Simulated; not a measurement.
**BF2H: density, localisation and related maps**

The calculation's input:

```
crystal:
  periodic: [false, false, false]
  atoms:
    - {symbol: B, position_ang: [-0.415189, 0.236141, 0.407125]}
    - {symbol: F, position_ang: [-0.733848, 1.507552, 0.563157]}
    - {symbol: F, position_ang: [0.820354, -0.060792, 0.049859]}
    - {symbol: H, position_ang: [-1.221196, -0.620480, 0.584000]}
basis:
  gaussian: {orbitals: def2-TZVPD}
output: {forces: true, orbitals: {seedname: orbitals}}
hamiltonian: {xc: pbe0}
```

Command:

```sh
dft run input.yaml --threads 1 --pin off --max-ram 2610MiB --events-out events.jsonl --progress --plain --runs-dir runs
```

Geometry: B3LYP/6-31G*.

Level of theory: isolated molecule in a Gaussian basis; Kohn-Sham density functional theory, functional PBE0.

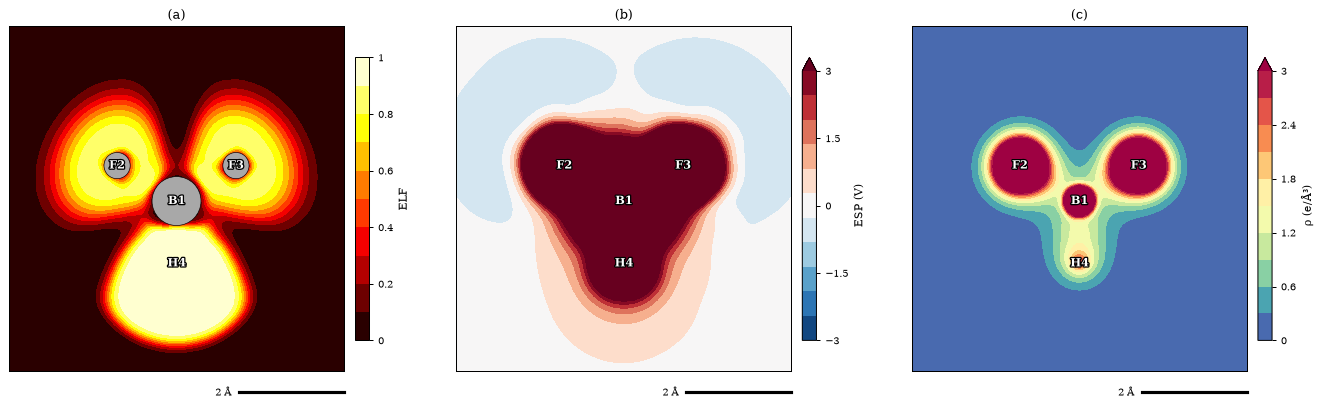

Figure 1. (a) electron localisation function; (b) molecular electrostatic potential; (c) total electron density on the molecular plane. Grey discs cover the atomic cores in the ELF map.

What do the fields say about this system?

Answer. Atoms in the plane: B, F and H.
B–F (1.32 Å): ρ at the midpoint is about 2.3 e/Å³; the ELF peaks at about 0.85 between the atoms; a shared but strongly polarised pair.
B–H (1.19 Å): ρ is about 1.3 e/Å³ halfway; the ELF climbs to about 1 towards the hydrogen, as it does in any bond to H (an ordinary covalent bond to hydrogen).
The ELF also peaks beside F3 and F2, away from the bonds: lone-pair regions.
In this plane, outside the dense part of the molecule, the potential is most negative (−0.6 V) near F2 and F3.

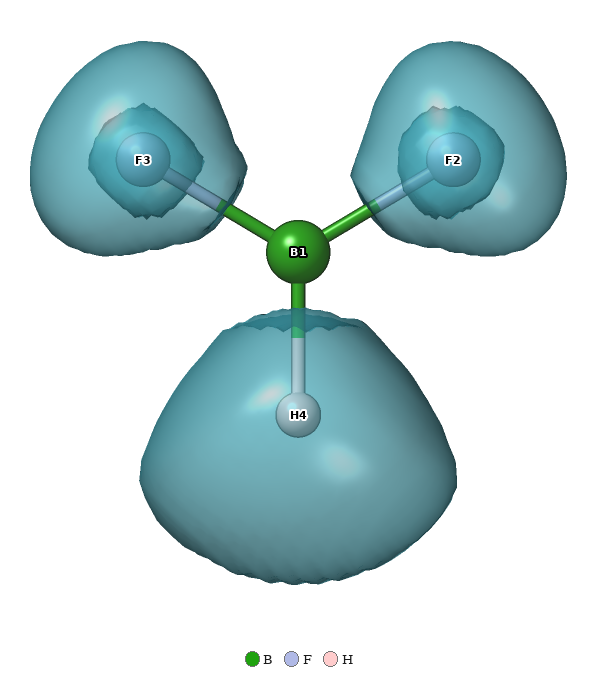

Figure 2. Isosurface of the ELF at 0.75 (cyan), seen across its widest extent. Core shells and regions of very low density are left out.

Where are the electrons localised?

Answer. The ELF exceeds this value in one region around a hydrogen nucleus and two regions on F in which the atom's valence shell and bonds are merged.

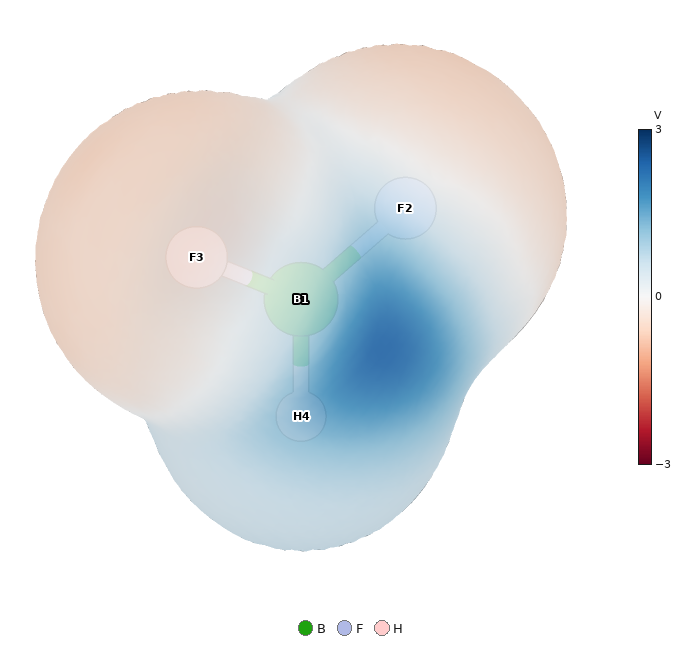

Figure 3. The electrostatic potential painted on the density surface at 0.002 e/bohr³, seen at a tilt; the colour scale runs from red (negative) to blue (positive).

Describe the electrostatic potential map.

Answer. The most negative region (about −0.6 V) lies over F2 and F3, the most positive (about +2.3 V) over B1.

How polar is the molecule by this calculation?

Answer. Its dipole moment is 0.92 D.

Run time: the run behind this (4 atoms in its input) needed 1.7 s on one thread of Arm Neoverse V2. The host was shared, so the time is rough. The program was a development build.
